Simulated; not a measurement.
**ClGeH₃O₂: density, localisation and related maps**

The calculation's input:

```
crystal:
  periodic: [false, false, false]
  atoms:
    - { symbol: Ge, position_ang: [0.0, 0.0, 0.0] }
    - { symbol: H, position_ang: [0.9237, 0.0, 1.4863] }
    - { symbol: O, position_ang: [1.9022, 0.0, 0.5126] }
    - { symbol: H, position_ang: [2.2186, -0.9521, 0.3959] }
    - { symbol: O, position_ang: [-0.8337, 1.4443, -0.5894] }
    - { symbol: H, position_ang: [-1.7915, 1.2136, -0.8118] }
    - { symbol: Cl, position_ang: [-1.0456, -1.8115, -0.7393] }
basis:
  gaussian: { orbitals: def2-SVP }
hamiltonian:
  xc: pbe
  dispersion: d4
relax:
  f_tol: 0.15
  max_steps: 25
  restrain:
    - { distance: [1, 2], at: 2.21, k: 30.0 }
    - { distance: [0, 1], at: 1.55, k: 30.0 }
    - { distance: [0, 2], at: 1.77, k: 30.0 }
output:
  orbitals: {}
```

Command:

```sh
dft run input.yaml --threads 2 --pin off --max-ram 3072MiB --backend cpu --events-out ev --progress --plain --runs-dir out
```

The fields are those of the run's last geometry, not of the input's.

Not at a stationary point (largest force 1.6 eV/Å).

Method: RKS PBE-D4/def2-SVP.

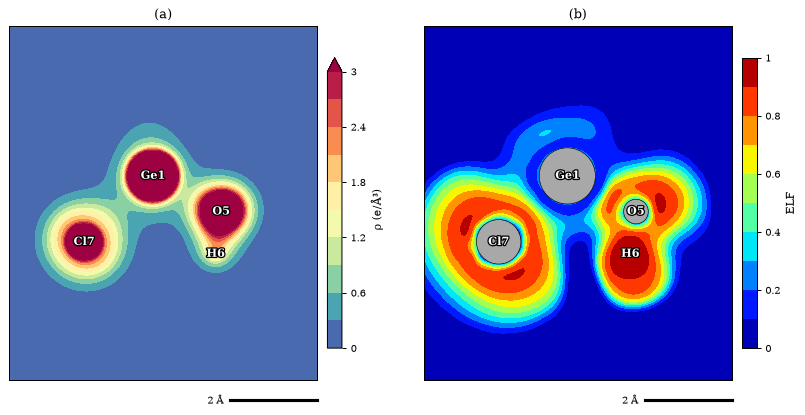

Figure 1. (a) total electron density; (b) electron localisation function on the plane of atoms Ge1, O5 and H6. Grey discs cover the atomic cores in the ELF map.

### Read the bonding off the picture.

The plane passes through Ge, O, H and Cl nuclei.
Ge–O (1.77 Å): ρ at the midpoint is about 0.98 e/Å³; the ELF peaks at about 0.85 in the valence shell of O, 0.6 Å from its nucleus, and is about 0.30 at the midpoint.
Ge–Cl (2.18 Å): ρ is about 0.69 e/Å³ halfway; the ELF peaks at about 0.80 in the valence shell of Cl, 0.8 Å from its nucleus, and is about 0.60 at the midpoint.
O–H (0.98 Å): the density is about 3.5 e/Å³ at the midpoint; the ELF climbs to about 1 towards the hydrogen, as it does in any bond to H: a covalent bond by its length.
The ELF also peaks beside Cl7 and O5, away from the bonds: lone-pair regions.

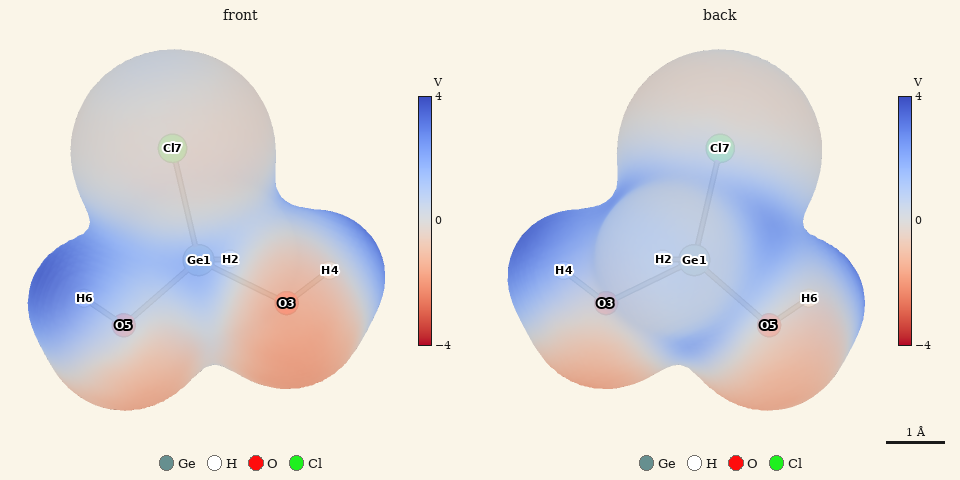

Figure 2. The electrostatic potential painted on the density surface at 0.004 e/bohr³, seen from the front and from behind; the colour scale runs from red (negative) to blue (positive).

### Describe the electrostatic potential map.

The most negative region (about −1.8 V) lies over O3, the most positive (about +3.4 V) over H6. Cl7 shows a σ-hole: about +0.3 V at the tip opposite its bond, against about −0.2 V on its flanks. O3 is a likely acceptor of a hydrogen bond.

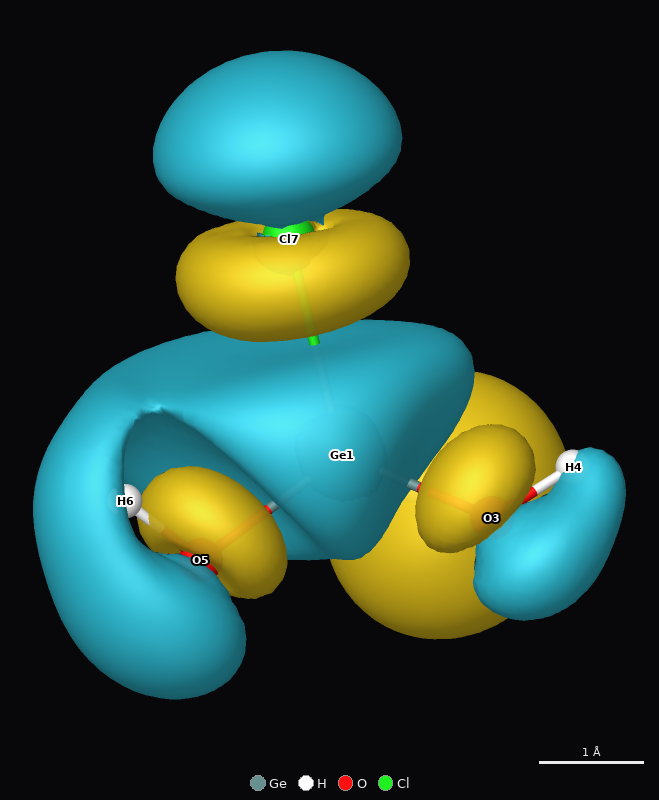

Figure 3. One frontier orbital at ±0.06 Å⁻³ᐟ² (yellow and cyan are the two phases), seen across its widest extent.

### Which orbital is it: HOMO or LUMO?

The LUMO, at −1.44 eV. It lies mainly on Ge1 (about 35 %), Cl7 (about 25 %), H2 (about 15 %) and O5 (about 15 %).

Cost: the PBE-D4/def2-SVP relaxation behind this (7 atoms in its input) took 9.2 s of wall time on 2 threads of AMD EPYC 7R43 (Zen 3), with a peak memory of 0.15 GiB. The host was shared with other jobs. The program was a development build.
